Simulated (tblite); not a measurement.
C5H12S2Si: geometry relaxation (part 3 of 3)

C5H12S2Si; GFN2-xTB geometry optimisation, gas phase (tblite 0.8.0). It belongs to a series of runs on one base structure; here: constitutional isomer.

Geometry of the input (Å):
```
C  -2.0606  1.6763  -0.2912
C  -0.8062  0.8943  -0.3913
C  -1.0283  -0.6094  -0.2414
C  -0.0040  -1.2976  0.5810
C  1.1149  -1.9237  -0.2079
S  1.9116  -0.7809  -1.3610
Si 2.3684  0.9929  -0.2009
S  0.4918  1.5040  0.7382
H  -1.8408  2.6327  0.2120
H  -2.7979  1.0481  0.2816
H  -2.4799  1.8085  -1.3208
H  -0.4097  1.0365  -1.4212
H  -1.1677  -1.1064  -1.2211
H  -2.0235  -0.6900  0.2674
H  0.3711  -0.6716  1.4407
H  -0.5128  -2.1693  1.1014
H  0.7940  -2.8356  -0.7535
H  1.8945  -2.2253  0.5274
H  3.2985  0.6475  0.8808
H  2.8814  2.0798  -1.0327
```

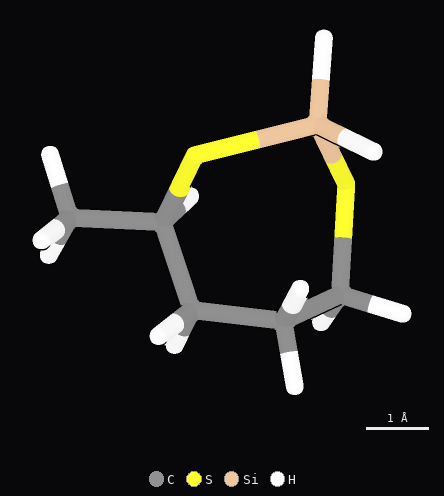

Figure 1. The geometry at step 110 of the log (stick view, seen at a tilt).

**Trajectory as extended XYZ, continued**
```
20
Properties=species:S:1:pos:R:3:forces:R:3 step=110 energy=-683.15833
C    -2.0446    1.6014   -0.6216    0.0020  -0.0030   0.0030
C    -0.7726    0.8015   -0.3992    0.0020  -0.0060  -0.0010
C    -1.0767   -0.5712    0.1924    0.0010  -0.0040   0.0000
C     0.1380   -1.4100    0.5880    0.0000   0.0000   0.0020
C     1.0663   -1.8068   -0.5484   -0.0070  -0.0040  -0.0040
S     2.0420   -0.4676   -1.3478    0.0030  -0.0020  -0.0010
Si    2.2648    1.0371    0.1662   -0.0010   0.0030   0.0030
S     0.3330    1.7831    0.7178   -0.0030   0.0000   0.0010
H    -1.8110    2.5714   -1.0527    0.0020   0.0000   0.0010
H    -2.5612    1.7605    0.3221    0.0000   0.0000   0.0050
H    -2.7065    1.0660   -1.2997    0.0010   0.0010  -0.0020
H    -0.2371    0.6959   -1.3441    0.0030   0.0010  -0.0060
H    -1.6680   -1.1226   -0.5446    0.0060   0.0020   0.0060
H    -1.6942   -0.4341    1.0839    0.0020   0.0020  -0.0070
H     0.7052   -0.8897    1.3642   -0.0030   0.0030   0.0010
H    -0.2300   -2.3405    1.0313   -0.0010   0.0010   0.0020
H     0.5064   -2.2589   -1.3671   -0.0060  -0.0010  -0.0020
H     1.8008   -2.5280   -0.1877    0.0000   0.0010  -0.0030
H     2.8997    0.4677    1.3452    0.0020   0.0070   0.0010
H     3.0405    2.0555   -0.5109   -0.0030  -0.0020   0.0020
```

**Key numbers**

| quantity | value |
| --- | --- |
| outcome | converged |
| total energy | −683.1583 eV |
| hardware | 1 CPU thread, shared host |
| wall time | 2 s |
| peak memory | 0.18 GiB |

Hardware used: one thread of Arm Neoverse N1. The machine was shared with other jobs.
